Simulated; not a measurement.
**Pd: single-point calculation**

Pd (R-3m, 2 atoms in the cell), set up with DFT, r2SCAN, all-electron PAW with datasets made for the crystal, scalar-relativistic.

The structure was built on a prototype by a generator; it need not be a known phase. It belongs to a series of runs on one base structure; here: shortest bond scaled by 0.58, crystal datasets.

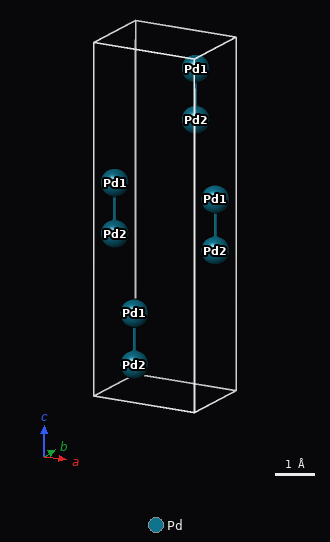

The structure as given in the input (ball-and-stick view of the cell 3 times as large as that of the calculation, set on its symmetry axes, seen slightly off an axis; atoms are numbered from 1 in the order of the input).

### Input
```yaml
crystal:
  lattice:
    - [0.0, 2.6784289448, 2.6784289448]
    - [2.6784289448, 0.0, 2.6784289448]
    - [2.6784289448, 2.6784289448, 0.0]
  atoms:
    - { symbol: Pd, position: [-0.2825, -0.0725, -0.0725] }
    - { symbol: Pd, position: [0.2825, 0.0725, 0.0725] }
kpoints:
  mp_grid: { grid: [10, 10, 10] }
scf:
  occupations: { method: fermi_dirac, width: 0.05 }
hamiltonian:
  xc: r2scan
  pseudopotentials: { kind: all_electron, datasets: crystal }
output:
  forces: true
  stress: true
  eigenvalues: true
  efg: { contact_densities: true }
```

Hardware: 1 thread of Arm Neoverse V2, 24 GiB of memory available, shared host.

Run as:
```bash
dft run input.yaml --threads 1 --pin off --max-ram 2048MiB --backend cpu --events-out ev --progress --plain --runs-dir out
```

### Log
```
hamiltonian.pseudopotentials.datasets: crystal makes datasets for this crystal and solves the spheres of its atoms anew in each pass: cutoff 1060.0 eV, the density's 7420.0 eV; recipe f761cf3e290d.33.16, for an error of 0.50 meV an atom under PBE, 1.0 meV for the cell; an energy difference from a run of another recipe may be off by several times the error for the cell, under r2SCAN by more, where some 0.1 meV an atom stays at smaller errors; Pd in spheres of 0.672 Å, 18 of its electrons in bands
Pd: output.efg is read without spin–orbit coupling, which moves field gradients at and beside such atoms by some per cent and up to a factor of two; PAW files take it under magnetization.noncollinear and magnetization.spin_orbit
Engine: dft, aarch64-unknown-linux-gnu
Pseudopotentials: kind: all_electron
Pseudopotential: Pd, paw, valence charge 18, recommended cutoff 1060 eV (normal), crystal/all_electron/r2scan/scalar/gaussian/Pd, Koelling and Harmon's equation, gaussian nucleus
Functional definition: r2SCAN
  parameter k0 = 0.174
  parameter k1 = 0.065
  parameter a1 = 4.9479
  exchange = r2scan_x(k0 = k0, k1 = k1, a1 = a1)
  correlation = r2scan_c
Error: memory limit exceeded: the `scf loop` phase needs 2.39 GiB against the run's memory maximum of 2.00 GiB; largest carriers: site augmentations 1.55 GiB, unmodelled-tail allowance 0.28 GiB, ion tables 0.22 GiB, wavefunctions 0.11 GiB, density mixer 0.07 GiB; this run sums exchange and correlation above basis.xc_grid: 1 (its plan line states the level, which a resume's fixed deck keeps): xc box scratch, where this phase holds it, is freed by typing basis.xc_grid: 1 where that is served, the dense box, on which forces and the stress change with where the atoms sit on the grid; above 1 it holds sets of fields, each of the dense FFT grid's size, one where xc_sum_sets_ram_shed is told, and more where that grid is small for the threads, which a lower --threads can ease, or where more sets divide its points along the first axis more evenly among the threads; basis.xc_grid: 2 can take less where it holds more than four sets; beside a kernel that the sum folds it holds no such fields, which stand under nonlocal-correlation fold; on files that bring a core charge a lower level frees more under converged xc re-evaluation or converged xc re-evaluation excess, where this phase holds it, and far more under ion tables or, behind the SCF, source scf tables, which hold that charge on the exchange–correlation grid, the cube of the level in points for each point of the dense grid (where the key is left out runs that use forces, runs that use the stress, dielectric runs by a finite field, finite-displacement phonons, runs of phonons.displacement_patterns under a GGA or a meta-GGA, phonons by method: dfpt, dielectric runs by the response, runs on support functions, runs on PAW files under a meta-GGA or a hybrid on one, runs at kind: all_electron or under a hybrid on a GGA, runs under a text's formulas of a gradient, and runs on PAW files that evaluate rPW86 or Becke's exchange or LYP's correlation can take a finer level, which can go by the root key accuracy; a number is taken as typed; a frozen pass over a finer state takes that state's level too); a lower level also moves a phonon response's frequencies, a U that a linear-response series measures and a field's Born charges, by the response (dielectric, § Limitations, in the input reference) or by a finite field; with basis.ecutrho_ratio left out a phonons.method: dfpt run under a GGA can take a denser grid at level 1, and more memory; under checkpoint.post_process_only, output.atomic_orbital_hamiltonian's pass stands at its saved state's level: that level is lowered only in the run that saves the state, and a lower --threads takes less chiefly on a dense grid that is small for the threads; a later phase of this entry needs more than this one; wavefunction blocks cannot be spilled: a run that solves its atoms' spheres anew in each pass reads every wavefunction block at once
with nothing else changed it takes a maximum of at least 2.40 GiB, with nothing to spare, and 2.64 GiB leaves up to a tenth: --max-ram 2.64GiB where that set the maximum, else more of the term that did, and with no share typed, where 2.64 GiB is over 0.88 of the host's memory or its container's limit, a share of 0.88 or more that holds the maximum too (--max-ram-frac F), where one does; The budget is ten elevenths of this run's memory maximum, which was set by `override`, `--max-ram`. Only more of that lifts it, as far as the next of its terms, where there is one: `probe`, the memory found free on the host or within its container's limit (plus what this process already holds); `hard-limit-fraction`, `--max-ram-frac`'s share of the host's memory or its container's limit, at most the whole. Or run on fewer --threads (every phase holds memory for each worker), or reduce the deck (k-points, bands, cutoff, basis.xc_grid; a resume cannot: its deck is fixed); --dry-run prints the memory plan (there is none under scf.eigensolver.kind: dense, nor of a phonons: deck that is refused for the q-mesh of its integrals; under relax.cell it leaves out what runs after the relaxation; the manual's page Python interface lists what else it leaves out, under The engine at run.memory_plan())
```

### Outcome

```csv
quantity,value
outcome,refused by the program
space group (tolerance 0.01 Å),R-3m (166)
```

### What went wrong

The program refused the input: “memory limit exceeded: the `scf loop` phase needs 2.39 GiB against the run's memory maximum of 2.00 GiB; largest carriers: site augmentations 1.55 GiB, unmodelled-tail allowance 0.28 GiB, ion tables 0.22 GiB, wavefunctions 0.11 GiB, density mixer 0.07 GiB …”

The run behind this (2 atoms in its input) lasted 1 s of wall time on one thread of Arm Neoverse V2. The machine was shared, and the program was a development build.
